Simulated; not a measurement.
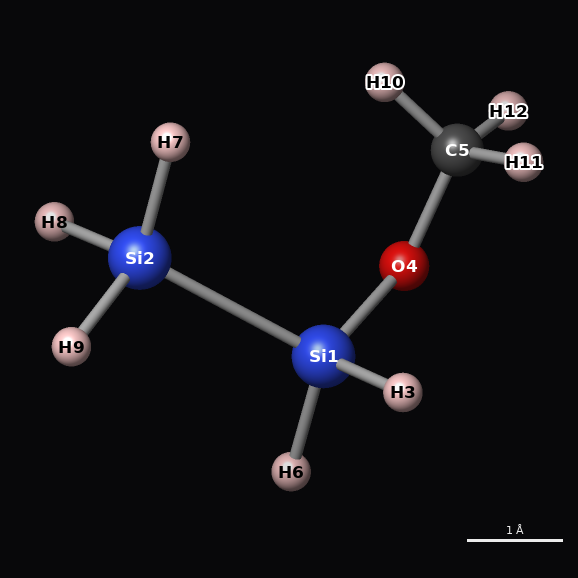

Atoms carry their numbers in the input. The geometry was computed by an optimisation with PBE0-D4/def2-TZVP.

What is the geometry at Si1?

Si1 has 4 neighbours (Si2 at 2.35, H3 at 1.49, O4 at 1.65, H6 at 1.48 Å); the arrangement is tetrahedral.

How are the neighbours of atom 2 arranged?

Si2 has 4 neighbours (Si1 at 2.35, H7 at 1.49, H8 at 1.49, H9 at 1.49 Å); the arrangement is tetrahedral.

How are the neighbours of atom 4 arranged?

O4 has 2 neighbours (Si1 at 1.65, C5 at 1.41 Å); the arrangement is bent.

How are the neighbours of atom 5 arranged?

C5 has 4 neighbours (O4 at 1.41, H10 at 1.10, H11 at 1.10, H12 at 1.09 Å); the arrangement is tetrahedral.

What is the dihedral angle Si2–Si1–O4–C5?

62° in size, that is gauche.

Run time: the PBE0-D4/def2-TZVP run behind this (12 atoms in its input) took 57 s on 4 threads (processor not recorded). The program was a development build.
